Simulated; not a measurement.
# AlGa2Sb3: a trial structure relaxed, part 3 of 3

The task: take a trial cell of AlGa2Sb3 to zero force and stress.

DFT PBE, scalar-relativistic, plane waves, PAW. Earlier steps stand in the parts before.

### Step 4. Final relaxation

The end of the coarse run is made exact in the group found at a tolerance of 0.06 Å and reduced to its primitive cell.

input.yaml

```yaml
crystal:
  lattice:
    - [-2.1965748176, 2.1965748176, 9.2790233005]
    - [2.1965748176, -2.1965748176, 9.2790233005]
    - [2.1965748176, 2.1965748176, -9.2790233005]
  atoms:
    - { symbol: Al, position: [0.25, 0.75, 0.5] }
    - { symbol: Ga, position: [0.5830889205, 0.0830889205, 0.5] }
    - { symbol: Ga, position: [0.9169110795, 0.4169110795, 0.5] }
    - { symbol: Sb, position: [0.8334554294, 0.8334554294, 0.0] }
    - { symbol: Sb, position: [0.5, 0.5, 0.0] }
    - { symbol: Sb, position: [0.1665445706, 0.1665445706, 0.0] }
basis:
  ecutwfc: 420
kpoints:
  mp_grid: { grid: [12, 12, 12] }
hamiltonian:
  xc: pbe
scf:
  occupations: { method: gaussian, width: 0.01 }
output:
  forces: true
  stress: true
  eigenvalues: true
  write_density: true
  write_potential: true
  elf: true
  volumetric_format: npy
relax:
  adjacent_minimum: "off"
  f_tol: 0.01
  max_steps: 80
  cell: { stress_tol: 0.05 }
```

Command:

```bash
dft run input.yaml --threads 1 --pin off --max-ram 2560MiB --backend cpu --events-out ev --progress --plain --runs-dir out
```

The log of the run:

```text
Warning: RAYON_NUM_THREADS=1 ignored (pool sized by the plan → 1); use --threads N
basis.fft_grid_basis auto: the FFT boxes are laid along the combinations [[1, -1, 0], [0, 1, 0], [1, 0, 1]] of the cell's own vectors, 6.213, 9.785 and 4.393 Å long. The dense box has 45×72×30 points. Along the cell's own vectors, as sized, it would have 72×72×72, 3.84 times as many. Of the 8 symmetry operations that the crystal satisfies within crystal.symmetry.tolerance (time reversal apart; of a slab, those that keep its plane) the dense box along the cell's own vectors carries 8, and the one as laid loses 7 of those. basis.fft_grid_basis: typed keeps the cell's own vectors: state it where this run's energies or levels are differenced outside the engine with another run's, or held beside a run that keeps those vectors. Those combinations have planes normal to reciprocal vector 3, as the cell's own vectors have. Each planar average written beside output.write_density, output.write_potential has a row for each plane of the box: 30. The volumetric files lie along those combinations, not along the cell's own vectors: a cube or XSF file states them, and fields.json those of NumPy files.
[... 10 set-up lines as earlier in the session ...]
Crystal: 6 atoms, lattice volume = 179.083 Å³
Basis set: ecut = 420 eV, 3543 PW (Γ), FFT grids on a1−a2, a2, a1+a3, exchange–correlation on 90×144×60 points (8 copies of the dense FFT grid, shifted against one another)
Bands: 45, of which v1, the nominal top of the filled ones, is band 37 counted from 1 (36 counted from 0)
[... 1 set-up line as earlier in the session ...]
Space group: I-4m2 (ITA 119), of the structure as read, at distance tolerance 5.6e-5 Å
k-points: 163 of 1728 (time reversal used)
[... 10 set-up lines as earlier in the session ...]
SCF iter   1: F=—  HF=-27558.007930 eV  |F-HF|=—  |Δ(HF+E_count)|=         —  Δρ=1.46e-3  dr2=7.95e-3  ethr=1.77e-3  ⟨swp⟩=7.4  Hψ=29860  notcnv=0  defer=1
preconditioner: auto → Resta (q_TF=auto, 2.355 Å⁻¹)  ε∞=3.2  [insulator: Δε(μ)=0.202 eV  Ē_g=12.400 eV  σ=0.010 eV  W_gap=1.00  n_scr=42 (ndim 8)  ℏωp=18.4 eV  f_vac=0.071  D(μ)=0.00/eV (n_scr^D=0)  ε∞_Penn≈3.2]
SCF iter   2: F=—  HF=-27558.003068 eV  |F-HF|=—  |Δ(HF+E_count)|=   4.86e-3  Δρ=8.67e-4  dr2=2.80e-3  ethr=1.07e-5  ⟨swp⟩=2.7  Hψ=13498  notcnv=0  defer=402
SCF iter   3: F=—  HF=-27558.003480 eV  |F-HF|=—  |Δ(HF+E_count)|=   4.12e-4  Δρ=6.94e-4  dr2=5.22e-4  ethr=3.79e-6  ⟨swp⟩=2.0  Hψ=11421  notcnv=0  defer=402
SCF iter   4: F=—  HF=-27558.003031 eV  |F-HF|=—  |Δ(HF+E_count)|=   4.49e-4  Δρ=1.93e-4  dr2=9.13e-5  ethr=7.05e-7  ⟨swp⟩=2.0  Hψ=11411  notcnv=0  defer=402
SCF iter   5: F=—  HF=-27558.003064 eV  |F-HF|=—  |Δ(HF+E_count)|=   3.28e-5  Δρ=7.18e-5  dr2=1.72e-5  ethr=1.23e-7  ⟨swp⟩=2.2  Hψ=12220  notcnv=0  defer=402
SCF iter   6: F=—  HF=-27558.003087 eV  |F-HF|=—  |Δ(HF+E_count)|=   2.29e-5  Δρ=2.82e-5  dr2=1.31e-6  ethr=2.32e-8  ⟨swp⟩=2.0  Hψ=10519  notcnv=0  defer=402
SCF iter   7: F=—  HF=-27558.003090 eV  |F-HF|=—  |Δ(HF+E_count)|=   2.60e-6  Δρ=7.62e-6  dr2=1.51e-7  ethr=1.77e-9  ⟨swp⟩=2.0  Hψ=12964  notcnv=0  defer=402
SCF iter   8: F=-27558.003090 eV  HF=-27558.003090 eV  |F-HF|=3.78e-9  |Δ(HF+E_count)|=   1.60e-7  Δρ=2.36e-6  dr2=2.65e-8  ethr=1.35e-10  ⟨swp⟩=14.5  Hψ=53352  notcnv=0
SCF 1 converged in 8 iterations: F = -27558.003090 eV  dr2 = 2.65e-8
relax step   1: F+E_penalty+E_count = -27558.00308983 eV  Δ(F+E_penalty+E_count) = +0.000e0 eV  max|allowed force component| = 1.684e-3 eV/Å  Δτ_max = 0.0000 Å  P = +0.315 GPa  Ω = 179.083 Å³  (8 SCF iters, dr2 threshold 1.00e-7 eV, accepted)
Crystal: 6 atoms, lattice volume = 180.988 Å³
Basis set: ecut = 420 eV, 3591 PW (Γ), FFT grids on a1−a2, a2, a1+a3, exchange–correlation on 90×144×60 points (8 copies of the dense FFT grid, shifted against one another)
[... 2 set-up lines as earlier in the session ...]
iter 1 solved again at ethr=5.77e-7 eV; its pass at ethr=3.10e-3 eV (dr2=4.27e-4 eV) is discarded
SCF iter   1: F=—  HF=-27558.003705 eV  |F-HF|=—  |Δ(HF+E_count)|=         —  Δρ=3.59e-4  dr2=2.88e-4  ethr=5.77e-7  ⟨swp⟩=3.1  Hψ=39465  notcnv=0
preconditioner: auto → Resta (q_TF=auto, 2.350 Å⁻¹)  ε∞=3.2  [insulator: Δε(μ)=0.139 eV  Ē_g=12.355 eV  σ=0.010 eV  W_gap=1.00  n_scr=42 (ndim 8)  ℏωp=18.3 eV  f_vac=0.065  D(μ)=0.00/eV (n_scr^D=0)  ε∞_Penn≈3.2]
SCF iter   2: F=—  HF=-27558.003690 eV  |F-HF|=—  |Δ(HF+E_count)|=   1.47e-5  Δρ=2.17e-4  dr2=1.10e-4  ethr=3.89e-7  ⟨swp⟩=1.0  Hψ=7337  notcnv=0
SCF iter   3: F=—  HF=-27558.003706 eV  |F-HF|=—  |Δ(HF+E_count)|=   1.55e-5  Δρ=4.44e-5  dr2=1.17e-5  ethr=1.49e-7  ⟨swp⟩=2.0  Hψ=8703  notcnv=0
SCF iter   4: F=—  HF=-27558.003708 eV  |F-HF|=—  |Δ(HF+E_count)|=   2.02e-6  Δρ=1.98e-5  dr2=8.54e-7  ethr=1.58e-8  ⟨swp⟩=2.0  Hψ=10920  notcnv=0
SCF iter   5: F=-27558.003709 eV  HF=-27558.003710 eV  |F-HF|=1.02e-7  |Δ(HF+E_count)|=   1.61e-6  Δρ=1.04e-5  dr2=2.24e-7  ethr=5.94e-10  ⟨swp⟩=11.2  Hψ=59193  notcnv=0
SCF 2 converged in 5 iterations: F = -27558.003709 eV  dr2 = 2.24e-7
  Residual-converged pass: ⟨swp⟩=1.0  Hψ=7991  notcnv=0  max |occ|·‖R‖ = 7.1e-9 eV (tolerance 1.0e-8 eV)  dr2=2.24e-7  dr2_onsite=2.42e-7  max |Δocc| = 4.5e-30
relax step   2: F+E_penalty+E_count = -27558.00370949 eV  Δ(F+E_penalty+E_count) = -6.197e-4 eV  max|allowed force component| = 7.811e-4 eV/Å  Δτ_max = 0.0006 Å  P = -0.177 GPa  Ω = 180.988 Å³  energy of the carried Pulay correction = -3.860e-4 eV  (5 SCF iters, dr2 threshold 4.39e-7 eV, accepted)
Crystal: 6 atoms, lattice volume = 180.296 Å³
Basis set: ecut = 420 eV, 3559 PW (Γ), FFT grids on a1−a2, a2, a1+a3, exchange–correlation on 90×144×60 points (8 copies of the dense FFT grid, shifted against one another)
iter 1 solved again at ethr=1.18e-7 eV; its pass at ethr=3.10e-3 eV (dr2=8.77e-5 eV) is discarded
SCF iter   1: F=—  HF=-27558.004253 eV  |F-HF|=—  |Δ(HF+E_count)|=         —  Δρ=1.23e-4  dr2=3.40e-5  ethr=1.18e-7  ⟨swp⟩=3.0  Hψ=35937  notcnv=0
preconditioner: auto → Resta (q_TF=auto, 2.352 Å⁻¹)  ε∞=3.2  [insulator: Δε(μ)=0.162 eV  Ē_g=12.371 eV  σ=0.010 eV  W_gap=1.00  n_scr=42 (ndim 8)  ℏωp=18.3 eV  f_vac=0.060  D(μ)=0.00/eV (n_scr^D=0)  ε∞_Penn≈3.2]
SCF iter   2: F=—  HF=-27558.004244 eV  |F-HF|=—  |Δ(HF+E_count)|=   8.66e-6  Δρ=7.33e-5  dr2=1.26e-5  ethr=4.59e-8  ⟨swp⟩=1.0  Hψ=7346  notcnv=0
SCF iter   3: F=—  HF=-27558.004245 eV  |F-HF|=—  |Δ(HF+E_count)|=   5.46e-7  Δρ=1.82e-5  dr2=1.88e-6  ethr=1.71e-8  ⟨swp⟩=2.0  Hψ=8813  notcnv=0
SCF iter   4: F=—  HF=-27558.004245 eV  |F-HF|=—  |Δ(HF+E_count)|=   9.48e-9  Δρ=7.40e-6  dr2=1.29e-7  ethr=2.54e-9  ⟨swp⟩=2.0  Hψ=10917  notcnv=0
SCF iter   5: F=-27558.004245 eV  HF=-27558.004245 eV  |F-HF|=1.79e-8  |Δ(HF+E_count)|=   1.47e-7  Δρ=4.12e-6  dr2=3.17e-8  ethr=1.34e-10  ⟨swp⟩=9.2  Hψ=47372  notcnv=0
SCF 3 converged in 5 iterations: F = -27558.004245 eV  dr2 = 3.17e-8
relax step   3: F+E_penalty+E_count = -27558.00424510 eV  Δ(F+E_penalty+E_count) = -5.356e-4 eV  max|allowed force component| = 7.177e-4 eV/Å  Δτ_max = 0.0001 Å  P = -0.001 GPa  Ω = 180.296 Å³  energy of the carried Pulay correction = -2.460e-4 eV  (5 SCF iters, dr2 threshold 9.93e-8 eV, accepted)
[... 1 set-up line as earlier in the session ...]
iter 1 solved again at ethr=3.40e-7 eV; its pass at ethr=3.10e-3 eV (dr2=2.52e-4 eV) is discarded
SCF iter   1: F=—  HF=-27558.004142 eV  |F-HF|=—  |Δ(HF+E_count)|=         —  Δρ=7.64e-5  dr2=2.63e-7  ethr=3.40e-7  ⟨swp⟩=3.8  Hψ=50159  notcnv=0
eigensolver tolerance schedule: the retry pair's looser diagonalisation over-reported the residual by 956.48 of it (diagonalisation noise at 0.12 of the residual, at the tolerance the schedule requests for it); recorded, not acted on — ethr = c·dr2/N_el stays at c = 1.0e-1
preconditioner: auto → Resta (q_TF=auto, 2.352 Å⁻¹)  ε∞=3.2  [insulator: Δε(μ)=0.163 eV  Ē_g=12.370 eV  σ=0.010 eV  W_gap=1.00  n_scr=42 (ndim 8)  ℏωp=18.3 eV  f_vac=0.061  D(μ)=0.00/eV (n_scr^D=0)  ε∞_Penn≈3.2]
SCF iter   2: F=—  HF=-27558.004406 eV  |F-HF|=—  |Δ(HF+E_count)|=   2.64e-4  Δρ=3.88e-5  dr2=8.92e-8  ethr=3.55e-10  ⟨swp⟩=2.3  Hψ=12946  notcnv=0
SCF iter   3: F=—  HF=-27558.004486 eV  |F-HF|=—  |Δ(HF+E_count)|=   8.04e-5  Δρ=1.11e-5  dr2=8.34e-9  ethr=1.21e-10  ⟨swp⟩=2.0  Hψ=10838  notcnv=0
SCF iter   4: F=—  HF=-27558.004493 eV  |F-HF|=—  |Δ(HF+E_count)|=   7.20e-6  Δρ=6.73e-7  dr2=6.68e-10  ethr=1.13e-11  ⟨swp⟩=2.0  Hψ=10921  notcnv=0
SCF iter   5: F=—  HF=-27558.004493 eV  |F-HF|=—  |Δ(HF+E_count)|=   9.20e-9  Δρ=3.77e-7  dr2=2.12e-10  ethr=1.00e-12  ⟨swp⟩=2.0  Hψ=9272  notcnv=0
SCF iter   6: F=-27558.004493 eV  HF=-27558.004493 eV  |F-HF|=8.73e-11  |Δ(HF+E_count)|=   4.80e-9  Δρ=6.49e-8  dr2=1.61e-11  ethr=1.00e-12  ⟨swp⟩=5.0  Hψ=35596  notcnv=0
SCF 4 converged in 6 iterations: F = -27558.004493 eV  dr2 = 1.61e-11
relax step   4: F+E_penalty+E_count = -27558.00449320 eV  Δ(F+E_penalty+E_count) = -2.481e-4 eV  max|allowed force component| = 7.252e-4 eV/Å  Δτ_max = 0.0000 Å  P = -0.001 GPa  Ω = 180.296 Å³  stress off target by 3.61e-3 GPa  SCF on the basis re-selected at this cell (its energy is not comparable with the rows above)  (6 SCF iters)
basis re-selected at this cell: Δ(F+E_penalty+E_count) = -2.481e-4 eV, ΔP = -0.000 GPa vs the last step (what re-selecting the basis moved, of the pressure what is left beyond the Pulay correction that the steps carried, after the strain that the cell walked since its last selection, with what the two solves' SCF thresholds leave and, on support functions, any second-order correction that the steps lacked; it is no measure of the basis error at this ecutwfc). This SCF's stress stands 3.61e-3 GPa from its target on what of the cell is left free (relax.cell.stress_tol is 5.00e-2 GPa) and its largest allowed force component is 7.25e-4 eV/Å (relax.f_tol is 1.00e-2 eV/Å): within both
SCF converged after 6 iterations
Free energy (F): -27558.004493 eV
Harris-Foulkes:  -27558.004493 eV  (|F-HF|=8.73e-11)
Internal energy: -27558.004493 eV  (E = F + TS)
E sigma→0 (E₀):  -27558.004493 eV
Fermi energy:    6.745389 eV
--- Per-component energies (eV) ---
  E_band       = -768.851425
  E_kinetic    = 872.779228
  E_local      = -10434.349025  (includes V_loc(G=0)·N_el)
  E_nonlocal   = 1948.221270
  E_hartree    = 4795.141484
  E_xc         = -590.691422
  E_vxc        = -430.337932  (∫ρ·V_xc dr)
  E_paw        = -18174.222864  (= ΣΔE_a)
  E_vpaw       = -2315.447541  (= ΣTr[D̂ρ^β])
  E_aug_tail   = -0.000242  (compensation charges beyond the density's cutoff)
  E_ewald      = -5974.882922
  E_smearing   = -0.000000  (= −TS)
  E_closure    = -0.000000  (closes the sum)
  Σ components = -27558.004493   (vs F -27558.004493, Δ=0.00e0)
--- Forces (eV/Å), atoms counted from 1 ---
  atom   1  Al    -0.00000000    -0.00000000     0.00000000
  atom   2  Ga    -0.00000000     0.00000000    -0.00030827
  atom   3  Ga    -0.00000000     0.00000000     0.00030827
  atom   4  Sb     0.00000000     0.00000000     0.00072518
  atom   5  Sb     0.00000000     0.00000000     0.00000000
  atom   6  Sb     0.00000000     0.00000000    -0.00072518
  max |Σ_I F_I| component: 1.39e-17 eV/Å
--- Stress (GPa, compression-positive) ---
       -0.000283       0.000000      -0.000000
        0.000000      -0.000283       0.000000
       -0.000000       0.000000      -0.003613
  P = ⅓ Tr σ = -0.0014 GPa (-0.014 kbar)
--- Band table (eV; the first three rows and the last of 163) ---
  k-point 0: bands = ["-21.9199", "-21.9158", "-21.9158", "-21.9029", "-21.9018", "-21.8207", "-21.8207", "-21.8206", "-21.8198", "-21.8001", "-21.8001", "-21.7946", "-21.7935", "-21.7903", "-21.7899", "-8.1861", "-8.1662", "-8.1515", "-8.1515", "-8.1406", "-8.1406", "-8.1219", "-8.1169", "-8.1137", "-8.1123", "-4.2853", "-3.0508", "-2.9011", "1.5343", "2.0423", "4.7080", "4.7080", "4.7687", "4.7687", "6.6514", "6.6639", "6.6639", "6.8265", "7.7020", "8.0342", "8.8332", "8.9133", "9.5566", "9.5566", "9.5605"]
  k-point 1: bands = ["-21.9195", "-21.9159", "-21.9159", "-21.9028", "-21.9019", "-21.8209", "-21.8207", "-21.8202", "-21.8194", "-21.8003", "-21.8000", "-21.7947", "-21.7936", "-21.7901", "-21.7897", "-8.1851", "-8.1652", "-8.1534", "-8.1509", "-8.1414", "-8.1411", "-8.1212", "-8.1167", "-8.1140", "-8.1128", "-4.1978", "-2.9951", "-2.8491", "1.4296", "1.9325", "4.4136", "4.4707", "4.7370", "4.8020", "5.4651", "6.3585", "6.3645", "7.9240", "8.1873", "8.5618", "9.1281", "9.2453", "9.3258", "9.9726", "9.9818"]
  k-point 2: bands = ["-21.9185", "-21.9161", "-21.9161", "-21.9024", "-21.9021", "-21.8213", "-21.8206", "-21.8192", "-21.8186", "-21.8010", "-21.7999", "-21.7948", "-21.7940", "-21.7894", "-21.7891", "-8.1832", "-8.1631", "-8.1581", "-8.1489", "-8.1430", "-8.1420", "-8.1194", "-8.1164", "-8.1148", "-8.1140", "-3.9395", "-2.8387", "-2.7051", "1.1617", "1.6551", "3.8820", "3.9099", "4.1917", "4.8760", "4.9167", "5.7689", "5.7716", "8.4299", "9.1808", "9.2790", "9.7017", "9.8177", "10.0029", "10.7914", "10.8849"]
  k-point 162: bands = ["-21.9199", "-21.9158", "-21.9158", "-21.9029", "-21.9018", "-21.8207", "-21.8207", "-21.8205", "-21.8198", "-21.8000", "-21.8000", "-21.7946", "-21.7935", "-21.7903", "-21.7899", "-8.1859", "-8.1666", "-8.1516", "-8.1516", "-8.1405", "-8.1405", "-8.1221", "-8.1167", "-8.1137", "-8.1123", "-4.0292", "-3.8324", "-2.1450", "0.4644", "3.8935", "4.3601", "4.3601", "4.4243", "5.7097", "5.7097", "5.8294", "5.8294", "7.7561", "7.9393", "8.3261", "8.7147", "9.3462", "9.4625", "10.8059", "10.8059"]
--- Relaxed structure (3 steps of the walk, 3 accepted, 1 SCFs on fresh bases) ---
  F+E_penalty+E_count = -27558.00449320 eV   max|allowed force component| = 7.252e-4 eV/Å   (the final SCF, on the basis selected at the relaxed cell)
  cell:  # Å, volume = 180.2956 Å³
    - [-2.198695568657311, 2.198695568657311, 9.32384409497675]
    - [2.198695568657311, -2.198695568657311, 9.32384409497675]
    - [2.198695568657311, 2.198695568657311, -9.32384409497675]
  atoms:
    - { symbol: Al, position: [0.25, 0.75, 0.5] }
    - { symbol: Ga, position: [0.5831075633412307, 0.08310756334123073, 0.5] }
    - { symbol: Ga, position: [0.9168924366587694, 0.41689243665876935, 0.5] }
    - { symbol: Sb, position: [0.8334282986392353, 0.8334282986392353, 3.3593745713462944e-34] }
    - { symbol: Sb, position: [0.5, 0.5, 9.824999561291026e-35] }
    - { symbol: Sb, position: [0.1665717013607647, 0.1665717013607647, 3.6605079306655973e-35] }
```

Run time: 14 min. Hardware: 1 thread of AMD EPYC (Zen 3), shared host; peak memory 1.2 GiB.

Step by step:

| step | E - E(step 1) (eV/cell) | largest force component (eV/Å) | pressure (GPa) | volume (Å³) |
| --- | --- | --- | --- | --- |
| 1 | 0.0000 | 0.0017 | 0.31 | 179.08 |
| 2 | -0.0006 | 0.0008 | -0.18 | 180.99 |
| 3 | -0.0012 | 0.0007 | 0.00 | 180.30 |
| 4 | -0.0014 | 0.0007 | 0.00 | 180.30 |

Step 1 is the start. Step 4 repeats the geometry before it on a plane-wave basis chosen anew for that cell, so its energy need not be comparable with the rows above.

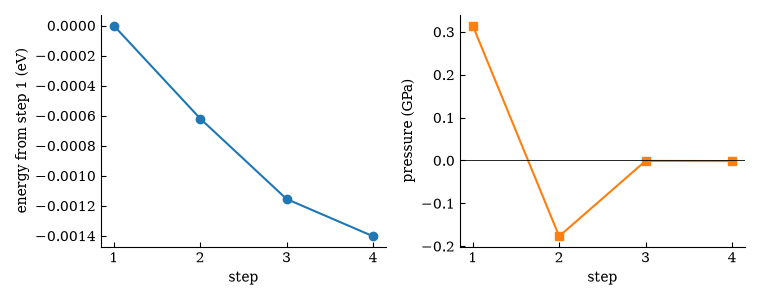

Energy and pressure along the relaxation.

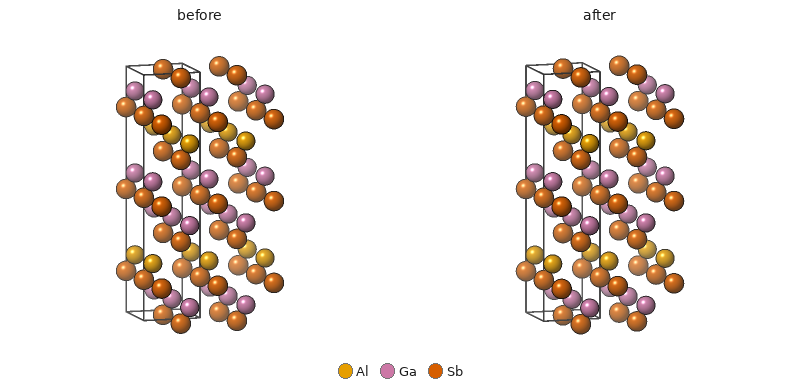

The structure before (left) and after (right) the relaxation, drawn at the same scale. The change is too small to see at this scale.

Lengths and angles in the start's conventional setting:

|  | before | after | change |
| --- | --- | --- | --- |
| a (Å) | 4.393 | 4.397 | +0.1 % |
| b (Å) | 4.393 | 4.397 | +0.1 % |
| c (Å) | 18.558 | 18.648 | +0.5 % |
| volume (Å³/atom) | 29.85 | 30.05 | +0.7 % |
| shortest distance (Å) | 2.684 | 2.690 | +0.2 % |
| space group (0.01 Å) | I-4m2 | I-4m2 | same |

Forces and stress were held to the start's 8 operations: a distortion of lower symmetry was not tested.

The maps below are laid out on this run's own conventional cell (a, b, c = 4.397, 4.397, 18.648 Å).

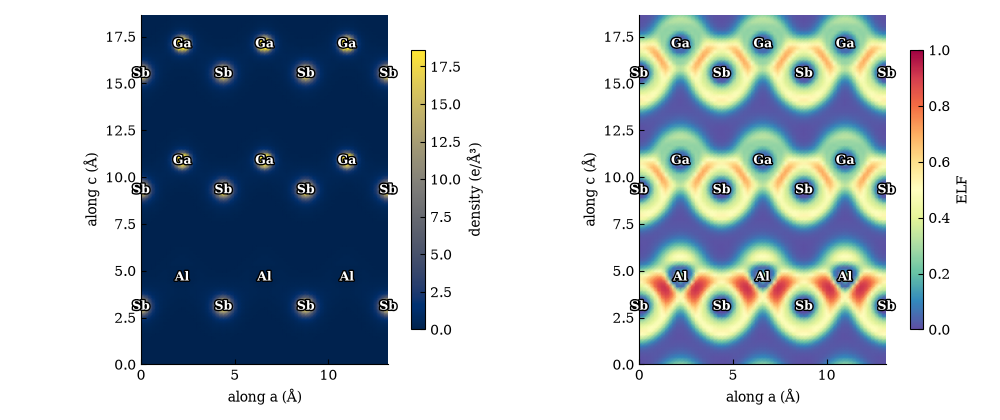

Density (left) and ELF (right) in a lattice plane of the grid's cell (edges 4.40 and 18.65 Å, at 0.000 of the third edge), which holds Al and Ga and Sb. Only atoms in the plane are labelled; the density scale stops at 18.60 e/Å³. Both are smooth fields of the valence electrons: close to the nuclei they are not physical.

Outside the cores ELF peaks at 0.92 on the Al–Sb line, 1.1 Å from Al; 0.72 on the Sb–Ga line, 1.3 Å from Sb.

### Step 5. A further run, with the input changed

input.yaml

```yaml
crystal:
  lattice:
    - [-1.75895645, 1.75895645, 7.45907528]
    - [1.75895645, -1.75895645, 7.45907528]
    - [1.75895645, 1.75895645, -7.45907528]
  atoms:
    - { symbol: Al, position: [0.25, 0.75, 0.5] }
    - { symbol: Ga, position: [0.5831075633, 0.0831075633, 0.5] }
    - { symbol: Ga, position: [0.9168924367, 0.4168924367, 0.5] }
    - { symbol: Sb, position: [0.8334282986, 0.8334282986, 0.0] }
    - { symbol: Sb, position: [0.5, 0.5, 0.0] }
    - { symbol: Sb, position: [0.1665717014, 0.1665717014, 0.0] }
basis:
  ecutwfc: 420
kpoints:
  mp_grid: { grid: [12, 12, 12] }
hamiltonian:
  xc: pbe
scf:
  occupations: { method: gaussian, width: 0.01 }
  max_iter: 80
output:
  forces: true
  eigenvalues: true
  stress: true
```

Command:

```bash
dft run input.yaml --threads 1 --pin off --max-ram 2560MiB --backend cpu --events-out ev --progress --plain --runs-dir out
```

The log of the run, shortened:

```text
Warning: RAYON_NUM_THREADS=1 ignored (pool sized by the plan → 1); use --threads N
[...]
[... 5 set-up lines as earlier in the session ...]
[...]
Crystal: 6 atoms, lattice volume = 92.311 Å³
[...]
  atom   3  Ga    -0.00000000    -0.00000000    -0.11262212
  atom   4  Sb     0.00000000     0.00000000    -0.44929621
  atom   5  Sb     0.00000000    -0.00000000    -0.00000000
  atom   6  Sb    -0.00000000     0.00000000     0.44929621
[...]
--- Stress (GPa, compression-positive) ---
      137.622031      -0.000000       0.000000
       -0.000000     137.622031       0.000000
        0.000000      -0.000000     137.186808
  P = ⅓ Tr σ = 137.4770 GPa (1374.770 kbar)
--- Band table (eV; the first three rows and the last of 163) ---
[...]
```

It took 86 s on 1 thread of AMD EPYC (Zen 3), shared host; peak memory 0.71 GiB.

### Step 6. Can this result be trusted?

This run ends as converged. It gives a pressure of 137 GPa, far from the sound run.

All distances are much too short, so cores begin to overlap. The shortest distance in the input is 2.15 Å, between atoms 2 (Ga) and 5 (Sb).

What to do: restore the intended size.

| run | ending | energy change | pressure (GPa) | gap (eV) | force (eV/Å) | cycles | time |
| --- | --- | --- | --- | --- | --- | --- | --- |
| step 4 | converged | 0 | 0.0 | 0.16 | 0.00 | - | 14 min |
| altered | converged | +3.47 eV/atom | 137.5 | 0.00 | 0.45 | 7 | 86 s |

Changing the structure moves the energy by +3.47 eV/atom, and the pressure goes from 0.0 to 137.5 GPa, the gap on the mesh closes (it was 0.16 eV) and the largest force goes from 0.00 to 0.45 eV/Å.

### Step 7. What came out

What follows sums up all 3 parts. Changes of volume or cell count from the first structure of part 1.

| quantity | value |
| --- | --- |
| symmetry at the end (tolerance 0.02 Å) | space group I-4m2 (No. 119) |
| conventional cell | a = 4.397 Å, b = 4.397 Å, c = 18.648 Å, α = 90.00°, β = 90.00°, γ = 90.00° |
| volume | 30.05 Å³/atom |
| energy over the elements | -0.17 eV/atom |
| gap on the mesh | 0.16 eV |

What this shows: The space group I-4m2 (No. 119) is kept, and the volume per atom grows by 26.1 % from the first guess. A negative formation energy is needed for stability but isn't enough; other structures and compounds were not set against it here. No finished test with a distortion of lower symmetry is shown, so the end may be a saddle point. Spin-orbit coupling is left out, which matters for the bands of Sb.
